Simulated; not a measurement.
**Atomic calculation for W (charge +1.25)**

- system: W with charge +1.25 in the configuration [Xe] 4f14 5d2.75 6s2 (5d: 2.5 up, 0.25 down).
- method: scalar-relativistic Kohn-Sham, PBE, spin-polarised, spherical densities, finite nucleus (the in-house radial solver)

### Input file
```
Z 74
configuration [Xe] 4f14 6s2 5d2.5 5d0.25
relativity scalar-relativistic
functional pbe,pbe
spin polarised
nucleus finite rms 5.3658 fm
c 137.035999084
```

Energies in input and log are in hartree, lengths in bohr (the nuclear radius in fm).

### Log
```
1s      1   1.0000       -2553.45796306
2s      1   1.0000        -441.15033821
2p      1   3.0000        -385.95866079
3s      1   1.0000        -101.97062081
3p      1   3.0000         -85.61850498
3d      1   5.0000         -66.78600969
4s      1   1.0000         -21.41809485
4p      1   3.0000         -16.05263703
4d      1   5.0000          -9.24519189
4f      1   7.0000          -1.70501489
5s      1   1.0000          -3.39919670
5p      1   3.0000          -2.07967222
6s      1   1.0000          -0.57316680
5d      1   2.5000          -0.61333802
1s      2   1.0000       -2553.45808552
2s      2   1.0000        -441.14637226
2p      2   3.0000        -385.95551889
3s      2   1.0000        -101.96962378
3p      2   3.0000         -85.61732607
3d      2   5.0000         -66.78348591
4s      2   1.0000         -21.41473021
4p      2   3.0000         -16.04953732
4d      2   5.0000          -9.24146076
4f      2   7.0000          -1.69651249
5s      2   1.0000          -3.36207531
5p      2   3.0000          -2.03067712
6s      2   1.0000          -0.53733499
5d      2   0.2500          -0.55640855
Etot -16139.559575377627
Ekin 17777.161516064094
Encl -39865.68700970778
Eh 6271.239004473295
Exc -322.2730862072384
err 8.347334183826049e-09
it 16
```

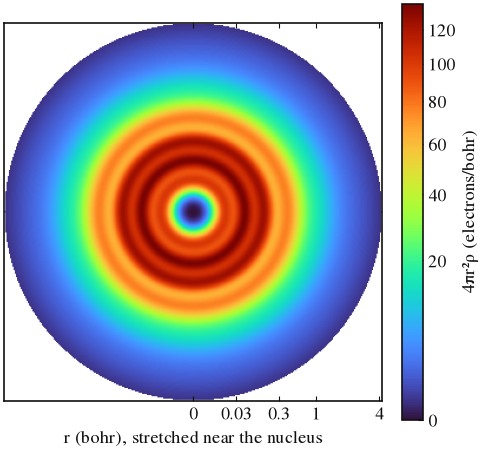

*The radial density 4πr²ρ as a disc about the nucleus, with the radius drawn as r to the power 0.3.*

There are 4 maxima, at r = 0.0124, 0.0567, 0.158 and 0.419 bohr, parted by minima at 0.0239, 0.102 and 0.295 bohr, inside which lie 1.9, 11.0 and 29.8 electrons. The configuration has 6 principal shells, so not every shell has a maximum of its own.

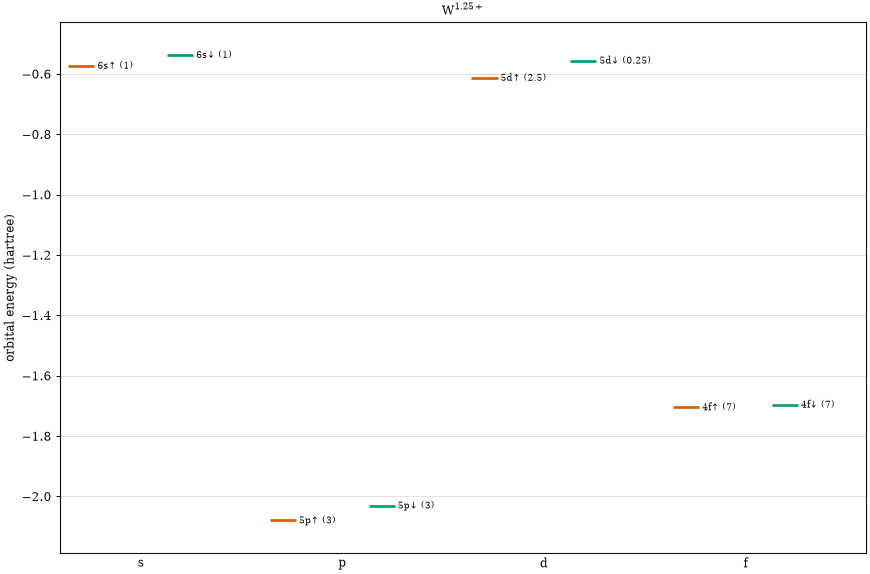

*The outer levels are drawn by angular momentum (occupations in brackets, up spins at the left of each column and down spins at the right).*

The highest occupied level is 6s down at −0.537 hartree. The highest 6 occupied levels, from the top down, are 6s down (−0.537 hartree), 5d down (−0.556 hartree), 6s up (−0.573 hartree), 5d up (−0.613 hartree), 4f down (−1.70 hartree), 4f up (−1.71 hartree). The largest exchange splitting (down less up) among the shells drawn in both spins is that of 5d, 0.0569 hartree. The open 5d shell lies under a filled one.

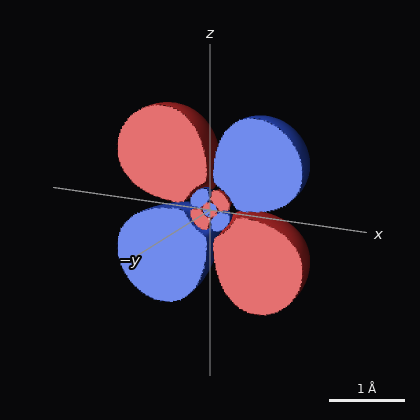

*One occupied orbital of down spin is shown. The surface of constant |ψ| that holds about 85 % of the electron is drawn, blue where ψ is positive and red where it is negative, with the half in front of the xz plane cut away and the cut face painted. The radial function comes from the spherical calculation and is multiplied by a real spherical harmonic; the overall sign is chosen so that the largest lobe of P(r) is positive; at the scalar-relativistic level it is the large component.*

It is 5d(xz) of down spin. It has the nodal planes xy and yz and 2 radial nodes, at r = 0.211 and 0.631 bohr. The outermost maximum of P² lies at 1.45 bohr, ⟨r⟩ = 1.87 bohr, 90 % of the charge lies within 2.93 bohr, and the eigenvalue is −15.1 eV, with 0.25 electrons in the shell for this spin.

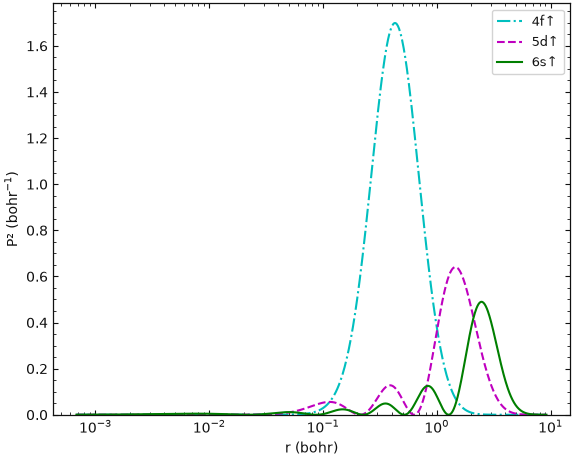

*The radial probability densities P² of 4f up, 5d up and 6s up.*

4f up: outer maximum at 0.429 bohr, ⟨r⟩ = 0.608 bohr, 0 nodes, eigenvalue −46.4 eV; 5d up: outer maximum at 1.45 bohr, ⟨r⟩ = 1.84 bohr, 2 nodes, eigenvalue −16.7 eV; 6s up: outer maximum at 2.47 bohr, ⟨r⟩ = 2.79 bohr, 5 nodes, eigenvalue −15.6 eV.

### Key numbers

| quantity | value |
| --- | --- |
| outcome | converged |
| total energy | −16139.5596 hartree |
| kinetic energy | 17777.1615 hartree |
| electron–nucleus energy | −39865.6870 hartree |
| Hartree energy | 6271.2390 hartree |
| exchange–correlation energy | −322.273086 hartree |
| radius at density 0.001 e/bohr³ | 4.35 bohr |
| SCF iterations | 16 |
| hardware | 1 CPU thread, shared host |

Cost: the run behind this took 0.4 s of wall time on one thread (processor not recorded).
